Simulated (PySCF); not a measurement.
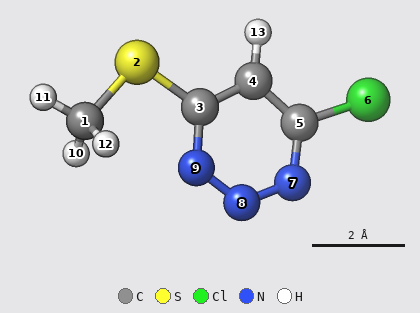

Fig. 1: The input geometry (ball-and-stick view, seen at a tilt; atoms are numbered from 1 in the order of the input). Bond lengths as drawn: C–C 1.38 to 1.40 Å, C–Cl 1.71 Å, C–H 1.08 Å, C–N 1.33 to 1.34 Å, C–S 1.73 to 1.81 Å and N–N 1.28 Å.

**NMR shielding calculation of C4H4ClN3S**

C4H4ClN3S, SMILES CSc1cc(Cl)nnn1, computed with GIAO PBE0/def2-SVP NMR shielding, non-relativistic, gas phase (PySCF 2.14.0).

The geometry comes from this level: GFN2-xTB. Figures and captions count atoms from 1; the log counts them from 0 in places.

Input:
```
{"job": {"kind": "nmr", "xc": "PBE0", "basis": "def2-SVP", "pop": true}, "charge": 0, "multiplicity": 1}
C     -2.595482    -0.249954    -0.072586
S     -1.476957     1.081701     0.439070
C      0.054906     0.296745     0.232089
C      1.255369     0.960226     0.515468
C      2.389962     0.198013     0.300305
Cl     3.952016     0.831165     0.589504
N      2.320904    -1.058576    -0.139458
N      1.174497    -1.586919    -0.373998
N      0.064801    -0.966766    -0.207235
H     -2.376807    -0.521024    -1.099787
H     -3.602314     0.143651     0.019437
H     -2.450758    -1.103934     0.580273
H      1.285474     1.976160     0.870168
```

The first line tells a small driver script what to run in PySCF; the rest is the geometry in Å.

Run on 1 CPU thread, shared host.

Run as:
```bash
OMP_NUM_THREADS=1 python <driver script> task.json out
```

The program's output:
```
coarse grid: 13264 points
cycle   1  E = -1176.0789033255  dE =  1.684e+00  |g| = 4.624e-01  |ddm| = 4.594e+00
cycle   2  E = -1176.0524722193  dE =  2.643e-02  |g| = 5.735e-01  |ddm| = 1.184e+00
cycle   3  E = -1176.1262750974  dE = -7.380e-02  |g| = 9.804e-02  |ddm| = 6.919e-01
cycle   4  E = -1176.1279691989  dE = -1.694e-03  |g| = 5.023e-02  |ddm| = 1.376e-01
cycle   5  E = -1176.1286052280  dE = -6.360e-04  |g| = 1.102e-02  |ddm| = 6.648e-02
cycle   6  E = -1176.1286306947  dE = -2.547e-05  |g| = 4.284e-03  |ddm| = 1.433e-02
cycle   7  E = -1176.1286347879  dE = -4.093e-06  |g| = 1.171e-03  |ddm| = 5.436e-03
final grid: 122792 points
cycle   8  E = -1176.2460063328  dE = -1.962e-05  |g| = 8.081e-03  |ddm| = 3.104e-02
cycle   9  E = -1176.2459910003  dE =  1.533e-05  |g| = 1.106e-02  |ddm| = 2.213e-02
cycle  10  E = -1176.2460231760  dE = -3.218e-05  |g| = 1.684e-03  |ddm| = 1.442e-02
cycle  11  E = -1176.2460238282  dE = -6.522e-07  |g| = 4.105e-04  |ddm| = 2.158e-03
cycle  12  E = -1176.2460238701  dE = -4.185e-08  |g| = 1.035e-04  |ddm| = 6.271e-04
cycle  13  E = -1176.2460238723  dE = -2.243e-09  |g| = 4.268e-05  |ddm| = 1.575e-04
cycle  14  E = -1176.2460238728  dE = -4.425e-10  |g| = 1.025e-05  |ddm| = 5.631e-05
```

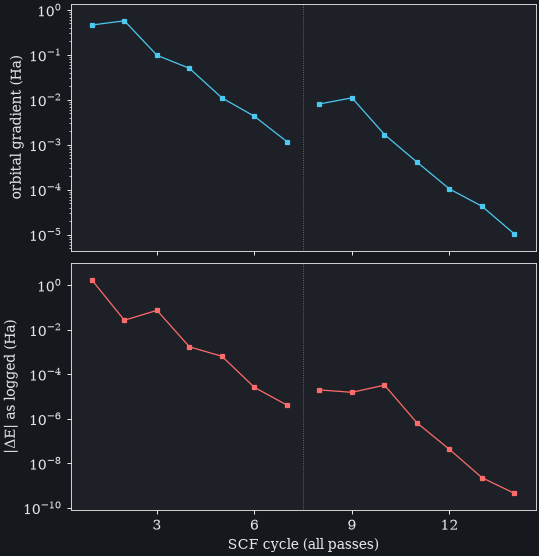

Fig. 2: Convergence of the self-consistent field: orbital gradient and size of the energy change against the SCF cycle. The dotted line marks the change from a coarse to the final integration grid. The first 7 cycles use a coarse grid, the final grid takes over at cycle 8, and the field converges after 14 cycles in all.

```
converged SCF energy = -1176.2460238728

GIAO shielding tensors (ppm)
atom      isotropic    diamagn.    paramagn.     s11        s22        s33       span
  0 C      177.887     245.049     -67.162    171.726    172.154    189.781     18.055
  1 S      532.527    1056.591    -524.064    380.898    468.358    748.326    367.429
  2 C       29.683     261.888    -232.205    -62.062      4.380    146.731    208.793
  3 C       82.932     252.737    -169.806    -10.485     89.172    170.108    180.594
  4 C       33.900     257.551    -223.651    -58.363     46.472    113.590    171.953
  5 Cl     719.082    1142.778    -423.696    564.002    625.410    967.835    403.833
  6 N     -115.070     320.468    -435.539   -419.277   -165.543    239.609    658.887
  7 N     -242.581     309.398    -551.979   -746.592   -188.540    207.390    953.983
  8 N     -111.576     323.611    -435.188   -412.474   -183.588    261.334    673.809
  9 H       28.815      29.858      -1.043     23.762     26.040     36.644     12.882
 10 H       29.804      27.983       1.821     24.792     27.327     37.292     12.499
 11 H       28.821      29.649      -0.829     23.765     26.042     36.655     12.890
 12 H       24.911      31.460      -6.548     20.047     22.568     32.119     12.073
```

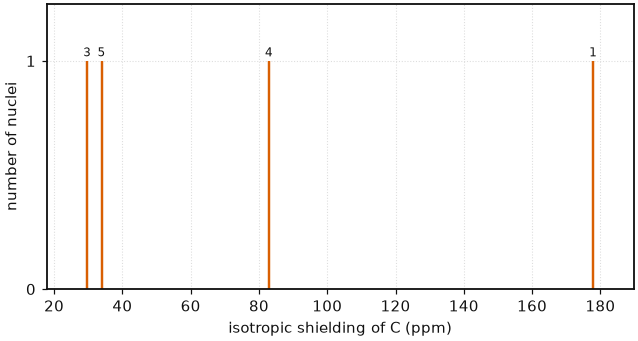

Fig. 3: Isotropic shieldings of the carbon nuclei in this fixed geometry, labelled by atom number; shielding grows to the right, so chemical shift grows to the left. The least shielded is C3 (29.7 ppm), the most shielded C1 (177.9 ppm).

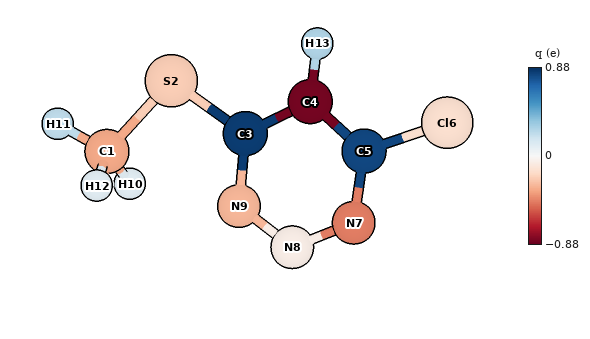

Fig. 4: ESP-fitted charges, as the colour of each atom (ball-and-stick view, seen at a tilt; atoms are numbered from 1 in the order of the input). By element: C −0.84 to +0.83, S −0.22, Cl −0.14, N −0.45 to −0.06 and H +0.10 to +0.27 e.

Key numbers:

- outcome: converged
- total energy: −1176.246024 hartree
- HOMO: −7.07 eV
- LUMO: −1.98 eV
- dipole moment: 3.89 D
- isotropic shielding, C: 29.7 to 177.9 ppm
- isotropic shielding, S: 532.5 ppm
- isotropic shielding, Cl: 719.1 ppm
- isotropic shielding, N: −242.6 to −111.6 ppm
- isotropic shielding, H: 24.9 to 29.8 ppm
- wall time: 18 s
- peak memory: 0.86 GiB

Remarks:

Settings chosen away from the usual ones: PBE0/def2-SVP.

Hardware: one thread of Arm Neoverse V2. The machine was shared with other jobs.
